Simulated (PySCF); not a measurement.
**EPR calculation of C₂H₈AsOSi₂**

- system: C₂H₈AsOSi₂, multiplicity 2
- method: UKS B3LYP, def2-TZVP-core on As, pcH-1 on C H O Si, non-relativistic, mean-field spin-orbit, GIAO (PySCF 2.14.0)

It belongs to a series of runs on one base structure; here: H removed from sp2 C.

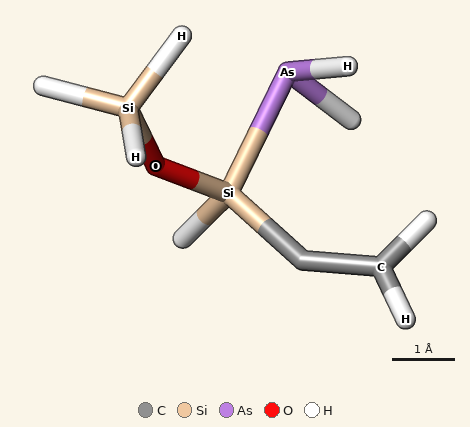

The input geometry (stick view, seen at a tilt). Bond lengths as drawn: As–H 1.50 to 1.51 Å, As–Si 2.36 Å, C–C 1.30 Å, C–H 1.08 to 1.09 Å, C–Si 1.84 Å, H–Si 1.46 to 1.47 Å and O–Si 1.61 to 1.63 Å.

## Key numbers

```tsv
quantity	value
outcome	converged
total energy	−2971.198848 hartree
⟨S²⟩	0.759
isotropic g	2.0030
hardware	1 CPU thread, shared host
wall time	2.7 min
peak memory	1.3 GiB
```

## Input file
```
{"job": {"kind": "epr", "basis": "pcH-1"}, "charge": 0, "multiplicity": 2}
C      0.731132    -2.513626     0.438030
C      0.150228    -1.697883    -0.389313
Si     0.260345     0.012115    -1.049208
As     1.975437     1.281756    -0.045513
O     -1.136422     0.819799    -0.796372
Si    -2.093857     1.599005     0.242480
H      0.398692    -3.536660     0.564248
H      1.584417    -2.249401     1.067309
H      0.357147     0.005694    -2.514053
H      3.003890     0.236679    -0.387846
H      1.785277     0.612886     1.288510
H     -3.093580     0.642008     0.708413
H     -2.651801     2.697074    -0.541948
H     -1.271583     2.090082     1.358251
```

The first line tells a small driver script what to run in PySCF; the rest is the geometry in Å.

Launched with:
```bash
OMP_NUM_THREADS=1 python <driver script> task.json out
```

## Output
```
UKS, coarse grid
  cycle   1  E = -2971.02579541  |g| = 1.48e+00
  cycle   2  E = -2970.67257057  |g| = 1.28e+00
  cycle   3  E = -2971.04821780  |g| = 6.71e-01
  cycle   4  E = -2971.19596743  |g| = 1.07e-01
  cycle   5  E = -2971.19758841  |g| = 5.10e-02
  cycle   6  E = -2971.19856967  |g| = 1.98e-02
  cycle   7  E = -2971.19877100  |g| = 4.75e-03
  cycle   8  E = -2971.19878777  |g| = 1.93e-03
  cycle   9  E = -2971.19879544  |g| = 9.05e-04
UKS, final grid
  cycle   1  E = -2971.19884702  |g| = 6.92e-04
  cycle   2  E = -2971.19884754  |g| = 8.64e-04
  cycle   3  E = -2971.19884797  |g| = 2.78e-04
  cycle   4  E = -2971.19884817  |g| = 2.36e-04
  cycle   5  E = -2971.19884828  |g| = 9.22e-05
  cycle   6  E = -2971.19884829  |g| = 1.76e-05
E = -2971.19884829 Eh   <S^2> = 0.7589 (exact 0.7500)
g shifts (ppm)      1          2          3
  rmc          -143       -143       -143
  gc             32          1         18
  oz_so       -2745       -110       5319
  total       -2856       -252       5193
hyperfine (MHz)  atom isotope    a_iso     a_fc   dipolar eigenvalues
    0   13C     -32.59     -32.61    -15.81      3.03     12.77
    1   13C     200.89     201.07    -74.95    -57.65    132.60
    2  29Si      -6.13      -6.05    -14.45      3.06     11.39
    3  75As     -28.07     -24.14    -37.17    -34.16     71.33
    4   17O      -1.08      -1.09     -0.57      0.11      0.45
    5  29Si      -0.10      -0.10     -0.41      0.18      0.22
    6    1H     135.56     135.56     -5.78     -4.20      9.98
    7    1H     174.72     174.71     -4.40     -1.93      6.33
    8    1H       0.71       0.72     -3.45     -2.38      5.83
    9    1H       0.23       0.19     -2.69     -0.32      3.01
   10    1H       1.46       1.42     -2.98     -0.33      3.31
   11    1H       0.02       0.02     -1.04     -0.89      1.93
   12    1H      -0.09      -0.09     -0.54     -0.43      0.97
   13    1H      -0.07      -0.07     -0.91     -0.61      1.51
```

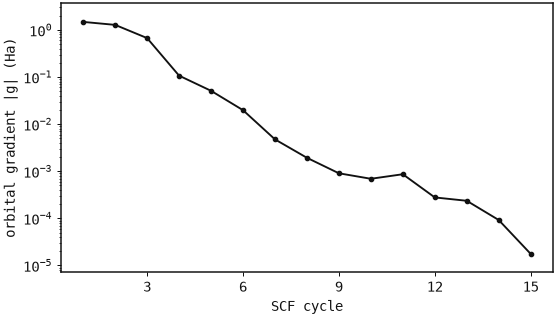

Convergence of the self-consistent field: orbital gradient |g| against the SCF cycle. All cycles printed in the log are drawn one after another.

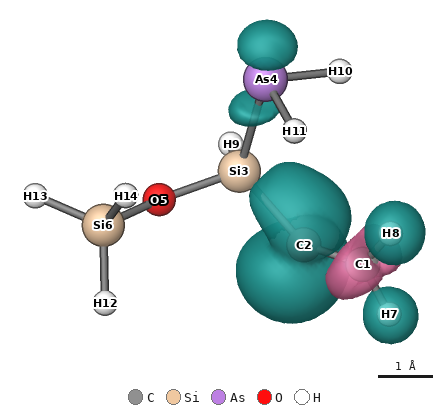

Isosurfaces of the spin density at +0.02 (teal) and −0.02 e/Å³ (pink), seen face on. The unpaired spin (1 electron) lies mostly on C2 (about 0.7), As4 (about 0.1) and Si3 (about 0.1), in electrons by Hirshfeld's partition.

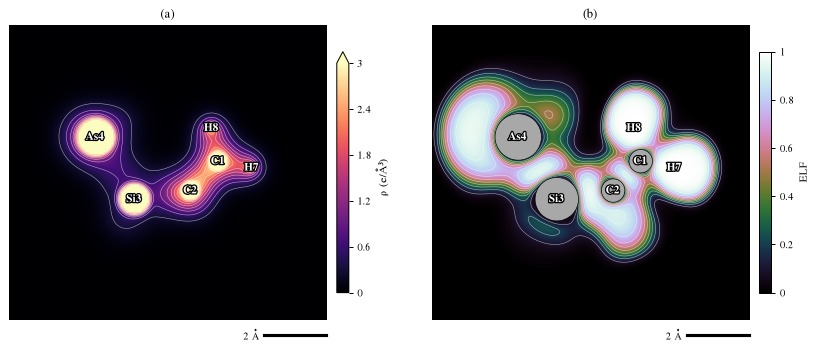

(a) electron density; (b) ELF on the plane of atoms H7, C1 and H8. Grey discs, where drawn, cover atomic cores. Atoms in the plane: C, Si, As and H. C–C (1.30 Å): ρ at the midpoint is about 2.4 e/Å³; the ELF peaks at about 0.90 between the atoms; a multiple bond by its length, whose ELF region spreads away from the axis. C–Si (1.84 Å): ρ at the midpoint is about 0.97 e/Å³; the ELF peaks at about 0.95 between the atoms, as expected for localised, shared-pair bonding. Si–As (2.36 Å): ρ is about 0.66 e/Å³ halfway; the ELF peaks at about 0.95 between the atoms, which marks a shared electron pair. C–H (1.08 Å): ρ at the midpoint is about 2 e/Å³; the ELF climbs to about 1 towards the hydrogen, as it does in any bond to H; a covalent bond by its length.

Hardware used: one thread of AMD EPYC 7B13. The machine was shared with other jobs.
